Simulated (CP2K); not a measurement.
**Near-edge X-ray absorption of 3-carboxypyridine by TDDFT**

Wanted: line positions and strengths at the C K edge of 3-carboxypyridine.

Program: CP2K 2026.2. Level of theory: linear-response TDDFT with core-valence separation, all-electron GAPW. Results are calculated unless marked as measured.

### 1. The starting structure

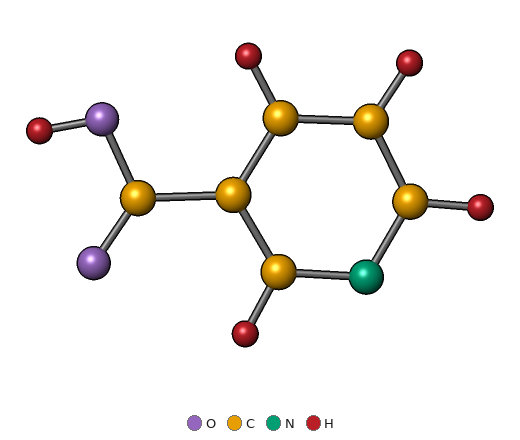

Start, viewed tilted; oxygen purple, carbon orange, nitrogen teal, hydrogen red.

Bond lengths: O1–C2 1.216 Å, C2–O3 1.345 Å, C2–C4 1.474 Å, C4–C5 1.396 Å, C5–C6 1.394 Å, C6–C7 1.387 Å, C7–N8 1.351 Å, C4–C9 1.388 Å, N8–C9 1.357 Å, O3–H10 0.981 Å, C5–H11 1.087 Å, C6–H12 1.085 Å, C7–H13 1.087 Å, C9–H14 1.087 Å. Angles: O1–C2–O3 121.5°, O1–C2–C4 125.9°, O3–C2–C4 112.7°, C2–O3–H10 104.1°, C2–C4–C5 123.4°, C2–C4–C9 118.6°, C5–C4–C9 118.0°, C4–C5–C6 119.3°, C4–C5–H11 120.9°, C6–C5–H11 119.7°, C5–C6–C7 118.4°, C5–C6–H12 121.0°, C7–C6–H12 120.6°, C6–C7–N8 123.7°.

### 2. Geometry

The start structure is a rough guess, built from the bonding pattern.

The input, run.inp:

```
&GLOBAL
  PROJECT mol
  RUN_TYPE GEO_OPT
  PRINT_LEVEL LOW
  PREFERRED_DIAG_LIBRARY SCALAPACK
&END GLOBAL
&MOTION
  &GEO_OPT
    OPTIMIZER BFGS
    MAX_ITER 60
    MAX_FORCE 6.0E-4
    MAX_DR 6.0E-3
    RMS_DR 3.0E-3
  &END GEO_OPT
&END MOTION
&FORCE_EVAL
  &DFT
    BASIS_SET_FILE_NAME BASIS_MOLOPT_UZH
    POTENTIAL_FILE_NAME POTENTIAL_UZH
    CHARGE 0
    &MGRID
      CUTOFF 320
      REL_CUTOFF 40
    &END MGRID
    &SCF
      EPS_SCF 1.0E-6
      MAX_SCF 60
    &END SCF
    &XC
      &XC_FUNCTIONAL PBE
      &END XC_FUNCTIONAL
    &END XC
  &END DFT
  &SUBSYS
    &CELL
      ABC 14 14 14
      PERIODIC XYZ
    &END CELL
    &TOPOLOGY
      &CENTER_COORDINATES
      &END CENTER_COORDINATES
    &END TOPOLOGY
    &COORD
      O     2.675500   -1.080600   -0.365500
      C     1.954900   -0.137700   -0.098300
      O     2.462600    1.071600    0.198500
      C     0.481900   -0.161400   -0.057200
      C    -0.295500    0.955200    0.256800
      C    -1.684200    0.837800    0.270900
      C    -2.245000   -0.394100   -0.030100
      N    -1.521400   -1.493000   -0.337800
      C    -0.171800   -1.352100   -0.344600
      H     3.433200    0.945500    0.134800
      H     0.167100    1.910500    0.489300
      H    -2.314300    1.687300    0.511000
      H    -3.322600   -0.534000   -0.031800
      H     0.379600   -2.255100   -0.596000
    &END COORD
    &KIND O
      BASIS_SET TZV2P-MOLOPT-PBE-GTH-q6
      POTENTIAL GTH-PBE-q6
    &END KIND
    &KIND C
      BASIS_SET TZV2P-MOLOPT-PBE-GTH-q4
      POTENTIAL GTH-PBE-q4
    &END KIND
    &KIND N
      BASIS_SET TZV2P-MOLOPT-PBE-GTH-q5
      POTENTIAL GTH-PBE-q5
    &END KIND
    &KIND H
      BASIS_SET TZV2P-MOLOPT-PBE-GTH-q1
      POTENTIAL GTH-PBE-q1
    &END KIND
  &END SUBSYS
&END FORCE_EVAL
```

On the command line:

```
$ OMP_NUM_THREADS=2 cp2k.psmp -i run.inp -o run.out
```

Numbers of over 12 decimals in the logs are rounded to 6 here.

The log of the run:

```text
 [... set-up and first SCF ...]
    21 DIIS/Diag.  0.87E-06    1.9     0.00000059       -79.0935687595  1.85E-13
  *** SCF run converged in    21 steps ***
  Electronic density on regular grids:        -46.0000000072       -0.0000000072
  Core density on regular grids:               45.9999999972       -0.0000000028
  Total charge density on r-space grids:       -0.0000000100
  Total charge density g-space grids:          -0.0000000100
  Overlap energy of the core charge distribution:               2.95134e-06
[...]
Total charge density on r-space grids:        0.0000000410
  Total charge density g-space grids:           0.0000000410
  Overlap energy of the core charge distribution:               2.60259e-06
  Self energy of the core charge distribution:               -194.952663
  Core Hamiltonian energy:                                     58.386340
  Hartree energy:                                              79.174818
  Exchange-correlation energy:                                -21.704386
  Total energy:                                               -79.095887
 ENERGY| Total FORCE_EVAL ( QS ) energy [hartree]            -79.095887
```

Run time: 9 min. Hardware: 2 threads of Arm Neoverse V1, shared host; peak memory 1.6 GiB; 15 min of CPU time.

The optimisation converged. Bond lengths (Å): O1–C2 1.223, C2–O3 1.374, C2–C4 1.486, C4–C5 1.402, C4–C9 1.405, C5–C6 1.393, C6–C7 1.398, C7–N8 1.347, N8–C9 1.340, O–H 0.979, C–H 1.088 to 1.093.

### 3. C K edge, PBEh(45%), aug-cc-pVDZ

One atom of each bonding pattern is excited: C2 (bonded to C and 2 O), C4 (bonded to 3 C), C5 (bonded to 2 C and H), C6 (bonded to 2 C and H), C7 (bonded to C, N and H) and C9 (bonded to C, N and H).

The input, run.inp:

```
&GLOBAL
  PROJECT mol
  RUN_TYPE ENERGY
  PRINT_LEVEL LOW
  PREFERRED_DIAG_LIBRARY SCALAPACK
&END GLOBAL
&FORCE_EVAL
  &DFT
    BASIS_SET_FILE_NAME EMSL_BASIS_SETS
    POTENTIAL_FILE_NAME POTENTIAL
    AUTO_BASIS RI_XAS MEDIUM
    CHARGE 0
    &MGRID
      CUTOFF 300
      REL_CUTOFF 50
      NGRIDS 5
    &END MGRID
    &QS
      METHOD GAPW
    &END QS
    &POISSON
      PERIODIC NONE
      PSOLVER WAVELET
    &END POISSON
    &SCF
      SCF_GUESS ATOMIC
      EPS_SCF 1.0E-07
      MAX_SCF 60
    &END SCF
    &XC
      &XC_FUNCTIONAL
        &HYB_GGA_XC_PBEH
          _BETA 0.45
        &END HYB_GGA_XC_PBEH
      &END XC_FUNCTIONAL
      &HF
        FRACTION 0.45
        &MEMORY
          MAX_MEMORY 4800
        &END MEMORY
      &END HF
    &END XC
    &XAS_TDP
      &DONOR_STATES
        DEFINE_EXCITED BY_INDEX
        ATOM_LIST 2 4 5 6 7 9
        STATE_TYPES 1s 1s 1s 1s 1s 1s
        N_SEARCH 9
        LOCALIZE
      &END DONOR_STATES
      TAMM_DANCOFF T
      N_EXCITED 30
      GRID C 150 200
      &KERNEL
        RI_REGION 3
        &XC_FUNCTIONAL
          &HYB_GGA_XC_PBEH
            _BETA 0.45
          &END HYB_GGA_XC_PBEH
        &END XC_FUNCTIONAL
        &EXACT_EXCHANGE
          FRACTION 0.45
        &END EXACT_EXCHANGE
      &END KERNEL
    &END XAS_TDP
    &LOCALIZE
    &END LOCALIZE
  &END DFT
  &SUBSYS
    &CELL
      ABC 15 15 15
      PERIODIC NONE
    &END CELL
    &TOPOLOGY
      &CENTER_COORDINATES
      &END CENTER_COORDINATES
    &END TOPOLOGY
    &COORD
      O     2.656375   -1.128253   -0.402912
      C     1.954663   -0.170047   -0.112588
      O     2.485435    1.056243    0.208555
      C     0.470047   -0.172848   -0.060398
      C    -0.282518    0.968007    0.250064
      C    -1.671048    0.861898    0.268907
      C    -2.251893   -0.376186   -0.020316
      N    -1.546879   -1.483828   -0.319210
      C    -0.211638   -1.369706   -0.336193
      H     3.455717    0.941736    0.142905
      H     0.215588    1.910241    0.469824
      H    -2.297098    1.721614    0.503978
      H    -3.338431   -0.492325   -0.013594
      H     0.361678   -2.266546   -0.579022
    &END COORD
    &KIND O
      BASIS_SET aug-cc-pVDZ
      POTENTIAL ALL
    &END KIND
    &KIND C
      BASIS_SET aug-cc-pVDZ
      POTENTIAL ALL
    &END KIND
    &KIND N
      BASIS_SET aug-cc-pVDZ
      POTENTIAL ALL
    &END KIND
    &KIND H
      BASIS_SET aug-cc-pVDZ
      POTENTIAL ALL
    &END KIND
  &END SUBSYS
&END FORCE_EVAL
```

The log of the run:

```text
[banner, memory and clock lines left out]
 [... set-up lines ...]
 [... banner ...]
 TOTAL NUMBERS AND MAXIMUM NUMBERS
  Total number of            - Atomic kinds:                                   4
                             - Atoms:                                         14
                             - Shell sets:                                    97
                             - Shells:                                       106
                             - Primitive Cartesian functions:                188
                             - Cartesian basis functions:                    270
                             - Spherical basis functions:                    252
  Maximum angular momentum of the orbital basis functions:                     2
 SCF PARAMETERS         Density guess:                                    ATOMIC
                        max_scf:                                              60
                        max_scf_history:                                       0
                        max_diis:                                              4
                        eps_scf:                                        1.00E-07
                        eps_scf_history:                                0.00E+00
                        eps_diis:                                       1.00E-01
                        eps_eigval:                                     1.00E-05
                        level_shift [a.u.]:                             0.000000
                        Mixing method:                           DIRECT_P_MIXING
                        No outer SCF
 Extrapolation method: initial_guess
 Number of electrons:                                                         64
 Number of occupied orbitals:                                                 32
 Number of molecular orbitals:                                                32
 Number of orbital functions:                                                252
 Number of independent orbital functions:                                    252
 SCF WAVEFUNCTION OPTIMIZATION
  Step     Update method      Time    Convergence         Total energy    Change
     1 P_Mix/Diag. 0.40E+00   39.2     3.06527834      -439.0859780161 -4.39E+02
     2 P_Mix/Diag. 0.40E+00    6.5     1.85159114      -437.7208196791  1.37E+00
     3 P_Mix/Diag. 0.40E+00    6.5     1.10784211      -437.0955659820  6.25E-01
     4 P_Mix/Diag. 0.40E+00    6.5     0.64989955      -436.7938864186  3.02E-01
     5 P_Mix/Diag. 0.40E+00    6.3     0.37978206      -436.6402033100  1.54E-01
     6 P_Mix/Diag. 0.40E+00    6.4     0.22046461      -436.5581515445  8.21E-02
     7 P_Mix/Diag. 0.40E+00    6.4     0.12713027      -436.5127097516  4.54E-02
     8 P_Mix/Diag. 0.40E+00    6.4     0.07273774      -436.4868657215  2.58E-02
     9 DIIS/Diag.  0.13E-02    6.3     0.07988025      -436.4718958907  1.50E-02
    10 DIIS/Diag.  0.24E-03    6.3     0.00044245      -436.4502756688  2.16E-02
    11 DIIS/Diag.  0.13E-03    6.4     0.00053307      -436.4502757348 -6.61E-08
    12 DIIS/Diag.  0.72E-04    6.3     0.00032936      -436.4502757761 -4.13E-08
    13 DIIS/Diag.  0.35E-04    6.4     0.00001618      -436.4502757850 -8.83E-09
    14 DIIS/Diag.  0.87E-05    6.4     0.00000481      -436.4502757855 -5.57E-10
    15 DIIS/Diag.  0.20E-05    6.4     0.00000621      -436.4502757856 -3.93E-11
    16 DIIS/Diag.  0.96E-06    6.4     0.00000113      -436.4502757856 -3.81E-12
    17 DIIS/Diag.  0.58E-06    6.4     0.00000052      -436.4502757856 -8.53E-13
    18 DIIS/Diag.  0.24E-06    6.4     0.00000027      -436.4502757856 -6.25E-13
    19 DIIS/Diag.  0.13E-06    6.4     0.00000019      -436.4502757856 -1.14E-13
    20 DIIS/Diag.  0.71E-07    6.3     0.00000008      -436.4502757856  3.98E-13
  *** SCF run converged in    20 steps ***
  Electronic density on regular grids:        -47.2712204306       16.7287795694
  Core density on regular grids:               64.0000000000       -0.0000000000
  Hard and soft densities (Lebedev):         -354.5279973763     -337.7992170055
  Total Rho_soft + Rho1_hard - Rho1_soft      -64.0000008015
  Total charge density (r-space):              -0.0000008015
  Total Rho_soft + Rho0_soft (g-space):        -0.0000009061
  Overlap energy of the core charge distribution:               1.032e-05
  Self energy of the core charge distribution:               -375.348667
  Core Hamiltonian energy:                                    -62.190792
  Hartree energy:                                             133.040860
  Exchange-correlation energy:                                -13.298005
  Hartree-Fock Exchange energy:                               -25.146380
  GAPW| Exc from hard and soft atomic rho1:                   -19.537079
  GAPW| local Eh = 1 center integrals:                        -73.970224
  Total energy:                                              -436.450276
  !===========================================================================!
  !                              XAS TDP                                      !
  !    Starting TDDFPT driven X-rays absorption spectroscopy calculations     !
  !===========================================================================!
  # Create and initialize the XAS_TDP environment
 LOCALIZE| The spread relative to a set of orbitals is computed
[...]
# Diagonalize localized MOs wrt the KS matrix in the subspace of each excited
    atom for better donor state identification.
  # Assign the relevant subset of the    9  lowest energy MOs to excited atoms
                    Associated    Associated        Distance to   MO spread (Ang^2)
  Spin  MO index    atom index     atom kind    MO center (Ang)   -w_i ln(|z_ij|^2)
     1         4             2             C          9.493E-05           2.755E-02
     1         5             7             C          5.965E-05           2.757E-02
     1         6             9             C          6.261E-05           2.757E-02
     1         7             5             C          1.693E-05           2.757E-02
     1         8             4             C          1.070E-05           2.758E-02
     1         9             6             C          1.107E-05           2.757E-02
  # Integrating the xc kernel on the atomic grids ...
      Excited atom, natoms in RI_REGION:
                 2                    9
                 4                   11
                 5                   10
                 6                    9
                 7                    8
                 9                    9
  # Computing the RI 3-center Coulomb integrals ...
  # Computing the RI 3-center Exchange integrals for batch    1(/   3) of 2 atoms of kind: C
  # Start of calculations for donor state of type 1s for atom   6 of kind C
    The following localized MO(s) have been associated with the donor state(s)
    based on the overlap with the components of a minimal STO basis:
                                             Spin   MO index     overlap(sum)
                                                1          9          0.97669
    The next best overlap for spin 1 is 0.00000 for MO with index    1
    Mulliken population analysis retricted to the associated MO(s) yields:
                                                  Spin  MO index     charge
                                                     1         9      0.975
    Calculations done:
    First singlet XAS excitation energy (eV):                281.457340
  # Start of calculations for donor state of type 1s for atom   9 of kind C
    The following localized MO(s) have been associated with the donor state(s)
    based on the overlap with the components of a minimal STO basis:
                                             Spin   MO index     overlap(sum)
                                                1          6          0.97924
    The next best overlap for spin 1 is 0.00000 for MO with index    1
    Mulliken population analysis retricted to the associated MO(s) yields:
                                                  Spin  MO index     charge
                                                     1         6      0.978
    Calculations done:
    First singlet XAS excitation energy (eV):                281.363598
  # Computing the RI 3-center Exchange integrals for batch    2(/   3) of 2 atoms of kind: C
  # Start of calculations for donor state of type 1s for atom   5 of kind C
    The following localized MO(s) have been associated with the donor state(s)
    based on the overlap with the components of a minimal STO basis:
                                             Spin   MO index     overlap(sum)
                                                1          7          0.97200
    The next best overlap for spin 1 is 0.00000 for MO with index    1
    Mulliken population analysis retricted to the associated MO(s) yields:
                                                  Spin  MO index     charge
                                                     1         7      0.970
    Calculations done:
    First singlet XAS excitation energy (eV):                280.872544
  # Start of calculations for donor state of type 1s for atom   7 of kind C
    The following localized MO(s) have been associated with the donor state(s)
    based on the overlap with the components of a minimal STO basis:
                                             Spin   MO index     overlap(sum)
                                                1          5          0.98420
    The next best overlap for spin 1 is 0.00000 for MO with index    1
    Mulliken population analysis retricted to the associated MO(s) yields:
                                                  Spin  MO index     charge
                                                     1         5      0.983
    Calculations done:
    First singlet XAS excitation energy (eV):                281.379812
  # Computing the RI 3-center Exchange integrals for batch    3(/   3) of 2 atoms of kind: C
  # Start of calculations for donor state of type 1s for atom   2 of kind C
    The following localized MO(s) have been associated with the donor state(s)
    based on the overlap with the components of a minimal STO basis:
                                             Spin   MO index     overlap(sum)
                                                1          4          0.99309
    The next best overlap for spin 1 is 0.00000 for MO with index    1
    Mulliken population analysis retricted to the associated MO(s) yields:
                                                  Spin  MO index     charge
                                                     1         4      0.993
    Calculations done:
    First singlet XAS excitation energy (eV):                283.370595
  # Start of calculations for donor state of type 1s for atom   4 of kind C
    The following localized MO(s) have been associated with the donor state(s)
    based on the overlap with the components of a minimal STO basis:
                                             Spin   MO index     overlap(sum)
                                                1          8          0.97782
    The next best overlap for spin 1 is 0.00000 for MO with index    1
    Mulliken population analysis retricted to the associated MO(s) yields:
                                                  Spin  MO index     charge
                                                     1         8      0.976
    Calculations done:
    First singlet XAS excitation energy (eV):                281.365563
  !===========================================================================!
  !     End of TDDFPT driven X-rays absorption spectroscopy calculations      !
  !===========================================================================!
 ENERGY| Total FORCE_EVAL ( QS ) energy [hartree]           -436.450276
```

Elapsed: 3.3 min, on 2 threads; peak memory 3.7 GiB; 6 min of CPU time.

252 basis functions. The leading line of an atom is its first one with 35 % of the strongest within 2.5 eV of its lowest line over the strength cut. The first lines with a strength over 0.0015, states within 0.01 eV together:

```tsv
atom	energy (eV)	states	strength, one atom
C2 (bonded to C and 2 O)	283.37	1	0.0677
	287.56	1	0.0017
	288.13	1	0.0128
	288.22	1	0.0034
	289.85	1	0.0045
	290.24	1	0.0079
	290.31	1	0.0058
C4 (bonded to 3 C)	281.37	1	0.0338
	284.92	1	0.0195
	285.35	1	0.0028
	286.78	1	0.0035
	287.64	1	0.0041
	287.81	2	0.0104
	288.28	1	0.0070
C5 (bonded to 2 C and H)	280.87	1	0.0554
	285.13	1	0.0097
	286.26	2	0.0057
	286.68	1	0.0015
	287.02	1	0.0022
	287.73	1	0.0063
	287.91	1	0.0020
C6 (bonded to 2 C and H)	281.46	1	0.0503
	284.52	1	0.0122
	285.69	1	0.0017
	285.75	1	0.0075
	285.87	1	0.0018
	286.23	2	0.0020
	287.29	1	0.0058
C7 (bonded to C, N and H)	281.38	1	0.0555
	285.52	1	0.0120
	286.52	1	0.0033
	286.53	1	0.0076
	287.13	1	0.0019
	287.48	1	0.0019
	288.21	1	0.0022
C9 (bonded to C, N and H)	281.36	1	0.0582
	285.93	1	0.0067
	286.57	1	0.0069
	287.14	1	0.0026
	287.17	1	0.0017
	288.36	1	0.0027
	288.42	1	0.0082
```

On this uncorrected scale the thresholds (GW2X ionisation energy less its shift, from the run below) lie at C2 290.3, C4 287.1, C5 287.2, C6 286.8, C7 287.6 and C9 287.5 eV; lines above them are discretised continuum.

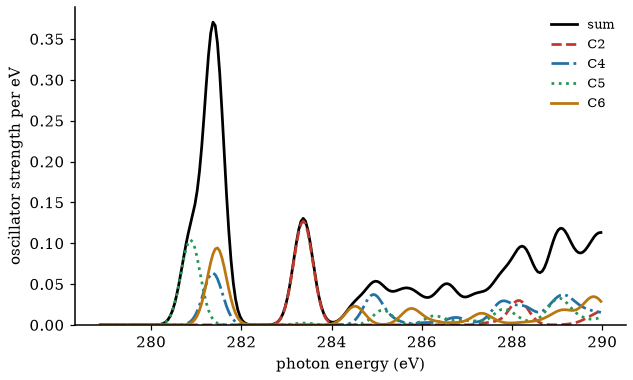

The C K spectrum of all atoms, Gaussian full width 0.5 eV.

(Part 1 of 2 ends here.)

[Banner, clock and machine lines of the logs are left out without a mark of their own.]

[Logs are printed without paths, hosts, clocks, repeated set-up lines and the standing remarks that a program may print on its own settings, such as how far it seeks lower states.]

[Hosts, paths, dates, database ids (printed as entryN), source tags and the programs' standing remarks are cut or masked in the printed files.]
